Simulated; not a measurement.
# LiSi2N2: a trial structure relaxed, part 3 of 3

Where does this trial cell of LiSi2N2 go when cell and atoms are let free?

DFT PBE, scalar-relativistic, plane waves, PAW. Earlier steps stand in the parts before.

### Step 6. Relaxation on the finer mesh

The end of the coarse run is made exact in the group found at a tolerance of 0.06 Å and reduced to its primitive cell.

The input, input.yaml:

```yaml
crystal:
  lattice:
    - [3.3791540577, 0.0, 0.0]
    - [0.0, 3.3791540577, 0.0]
    - [0.0, 0.0, 6.7404269298]
  atoms:
    - { symbol: Li, position: [0.5, 0.5, 0.5] }
    - { symbol: Si, position: [0.5, 0.5, 0.8223733359] }
    - { symbol: Si, position: [0.5, 0.5, 0.1776266641] }
    - { symbol: "N", position: [0.5, 0.0, 0.5] }
    - { symbol: "N", position: [0.0, 0.5, 0.5] }
basis:
  ecutwfc: 420
kpoints:
  mp_grid: { grid: [12, 12, 6] }
hamiltonian:
  xc: pbe
scf:
  occupations: { method: gaussian, width: 0.1 }
output:
  forces: true
  stress: true
  eigenvalues: true
  write_density: true
  write_potential: true
  elf: true
  volumetric_format: npy
relax:
  adjacent_minimum: "off"
  f_tol: 0.01
  max_steps: 80
  cell: { stress_tol: 0.05 }
```

Launch:

```bash
> dft run input.yaml --threads 1 --pin off --max-ram 2560MiB --backend cpu --events-out ev --progress --plain --runs-dir out
```

What it wrote (excerpt; [...] marks lines left out):

```text
Warning: RAYON_NUM_THREADS=1 ignored (pool sized by the plan → 1); use --threads N
[...]
Pseudopotentials: kind: paw
Pseudopotential: Li, paw, valence charge 3, recommended cutoff 420 eV (normal), Li.paw
Pseudopotential: Si, paw, valence charge 4, recommended cutoff 420 eV (normal), Si.paw
Pseudopotential: N, paw, valence charge 5, recommended cutoff 420 eV (normal), N.paw
Functional definition: PBE
[...]
Crystal: 5 atoms, lattice volume = 76.967 Å³
[...]
  cell:  # Å, volume = 77.1134 Å³
    - [3.3964590446745113, -1.5180093011748574e-34, 0.0]
    - [-1.5180093011748574e-34, 3.3964590446745113, 0.0]
    - [0.0, 0.0, 6.684628130531041]
  atoms:
    - { symbol: Li, position: [0.5, 0.5, 0.49999999999999994] }
    - { symbol: Si, position: [0.5, 0.5, 0.8208872438769402] }
    - { symbol: Si, position: [0.5, 0.5, 0.17911275612305963] }
    - { symbol: N, position: [0.5, 6.4007428148605425e-37, 0.49999999999999994] }
    - { symbol: N, position: [-2.2263453269078614e-38, 0.5, 0.49999999999999994] }
```

Wall time 24 s (1 thread of Intel Xeon 6975P-C (Granite Rapids), shared host); peak memory 0.47 GiB.

The steps of the relaxation:

| step | energy from step 1 (eV/cell) | largest force component (eV/Å) | pressure (GPa) | volume (Å³) |
| --- | --- | --- | --- | --- |
| 1 | 0.0000 | 0.0882 | 0.00 | 76.97 |
| 2 | -0.0036 | 0.0710 | 0.05 | 76.98 |
| 3 | -0.0054 | 0.0137 | 0.03 | 77.08 |
| 4 | -0.0054 | 0.0037 | 0.00 | 77.11 |
| 5 | -0.0056 | 0.0036 | 0.00 | 77.11 |

Step 1 is the start. Step 5 repeats the geometry before it on a plane-wave basis chosen anew for that cell, so its energy need not be comparable with the rows above.

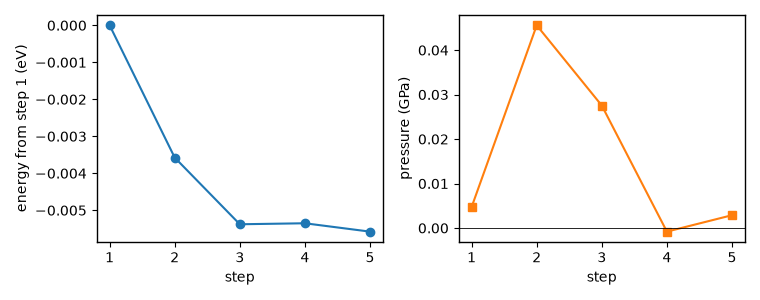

Energy and pressure along the relaxation.

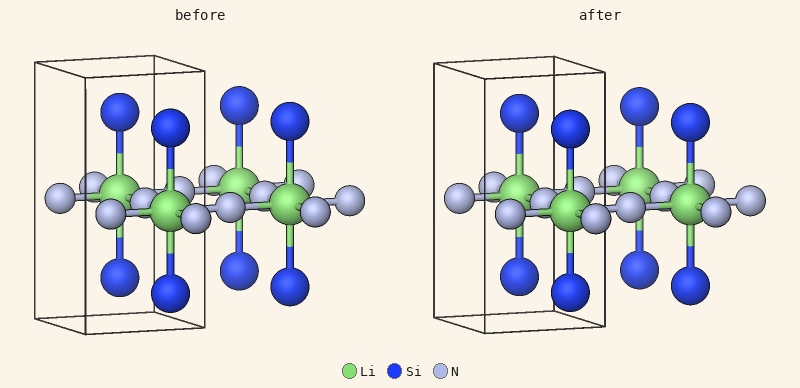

The structure before (left) and after (right) the relaxation, drawn at the same scale. The change is too small to see at this scale.

|  | before | after | change |
| --- | --- | --- | --- |
| a (Å) | 3.379 | 3.396 | +0.5 % |
| b (Å) | 3.379 | 3.396 | +0.5 % |
| c (Å) | 6.740 | 6.685 | -0.8 % |
| volume (Å³/atom) | 15.39 | 15.42 | +0.2 % |
| shortest distance (Å) | 1.690 | 1.698 | +0.5 % |
| space group (0.01 Å) | P4/mmm | P4/mmm | same |

Forces and stress were held to the start's 16 operations: a distortion of lower symmetry was not tested.

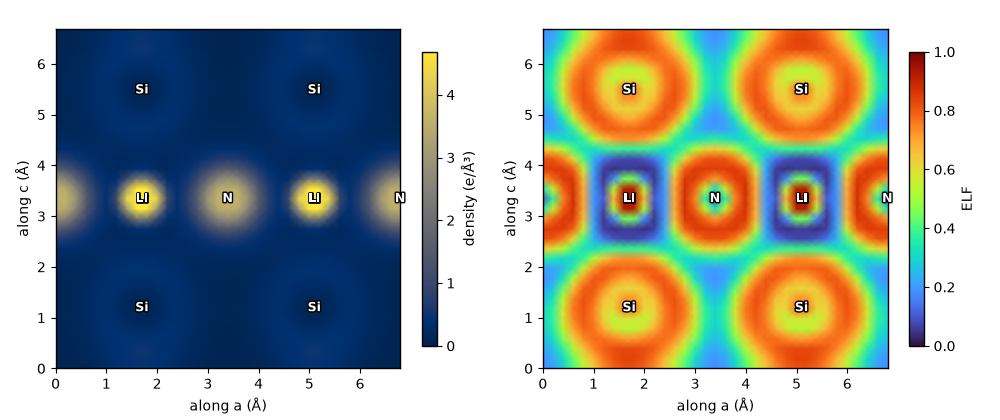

Density (left) and ELF (right) in a lattice plane of the grid's cell (edges 3.40 and 6.68 Å, at 0.500 of the third edge), which holds Li and Si and N. Only atoms in the plane are labelled; the density scale stops at 4.69 e/Å³. Both are smooth fields of the valence electrons: close to the nuclei they are not physical.

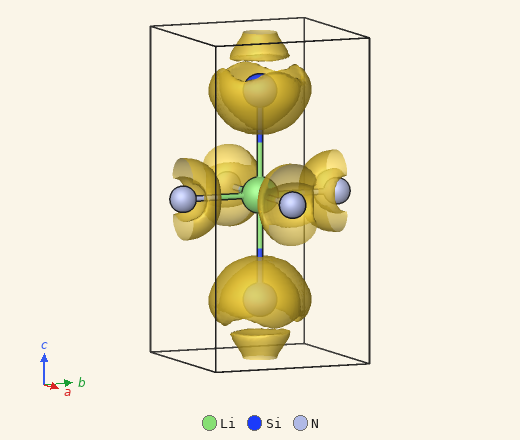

Surface of ELF = 0.78, drawn in one cell.

Outside the cores ELF peaks at 0.88 on the N–Li line, 0.6 Å from N; 0.84 on the Si–Si line, 1.0 Å from Si; 0.81 in the shell around Si, 0.9 Å from Si.

### Step 7. Variant: preconditioner kerker_dos, chi_scale 0.3

The input, input.yaml:

```yaml
crystal:
  lattice:
    - [3.3964590447, 0.0, 0.0]
    - [0.0, 3.3964590447, 0.0]
    - [0.0, 0.0, 6.6846281305]
  atoms:
    - { symbol: Li, position: [0.5, 0.5, 0.5] }
    - { symbol: Si, position: [0.5, 0.5, 0.8208872439] }
    - { symbol: Si, position: [0.5, 0.5, 0.1791127561] }
    - { symbol: "N", position: [0.5, 0.0, 0.5] }
    - { symbol: "N", position: [0.0, 0.5, 0.5] }
basis:
  ecutwfc: 420
kpoints:
  mp_grid: { grid: [12, 12, 6] }
hamiltonian:
  xc: pbe
scf:
  occupations: { method: gaussian, width: 0.1 }
  mixing: { preconditioner: kerker_dos }
  initial_density: { chi_scale: 0.3 }
output:
  forces: true
  eigenvalues: true
  stress: true
```

Launch:

```bash
> dft run input.yaml --threads 1 --pin off --max-ram 2560MiB --backend cpu --events-out ev --progress --plain --runs-dir out
```

What it wrote (excerpt; [...] marks lines left out):

```text
Warning: RAYON_NUM_THREADS=1 ignored (pool sized by the plan → 1); use --threads N
[...]
[... 5 set-up lines as earlier in the session ...]
[...]
Crystal: 5 atoms, lattice volume = 77.113 Å³
[...]
  atom   5  N      0.00000000     0.00000000     0.00000000
[...]
--- Stress (GPa, compression-positive) ---
        0.018134       0.000000       0.000000
        0.000000       0.018134       0.000000
        0.000000       0.000000      -0.027243
  P = ⅓ Tr σ = 0.0030 GPa (0.030 kbar)
--- Band table (eV; the first three rows and the last of 112) ---
  k-point 0: bands = ["-39.1929", "-10.2866", "-6.5994", "-4.9157", "-3.5176", "0.2575", "0.2575", "3.1950", "3.5661", "4.0966", "5.6408", "5.6408", "6.7050", "6.7050", "8.4201", "8.4201"]
[...]
```

Run time: 5.2 s. Hardware: 1 thread of Intel Xeon 6975P-C (Granite Rapids), shared host; peak memory 0.43 GiB.

```tsv
run	ending	energy change	pressure (GPa)	gap (eV)	force (eV/Å)	cycles	time
step 6	converged	0	0.0	0.00	0.00	-	24 s
variant	converged	0.0 meV/atom	0.0	0.00	0.00	11	5.2 s
```

The changed mixing and start doesn't alter the result here (within 0.5 meV/atom).

### Step 8. What came out

The summary covers parts 1 to 3. Changes of volume or cell count from the first structure of part 1.

| quantity | value |
| --- | --- |
| symmetry at the end (tolerance 0.05 Å) | space group P4/mmm (No. 123) |
| conventional cell | a = 3.396 Å, b = 3.396 Å, c = 6.685 Å, α = 90.00°, β = 90.00°, γ = 90.00° |
| volume | 15.42 Å³/atom |
| energy over the elements (uncorrected; H, N, O, F and Cl as molecules) | +2.07 eV/atom |
| gap on the mesh | none (metal) |

The space group P4/mmm (No. 123) is kept, and the volume per atom grows by 4.1 % from the first guess. With a positive formation energy it can't be a ground state. No finished test with a distortion of lower symmetry is shown, so the end may be a saddle point. Some metallic runs here have no spin polarisation while others do; where cell and settings agree, the difference is what magnetism gains. Other magnetic orders were not searched.
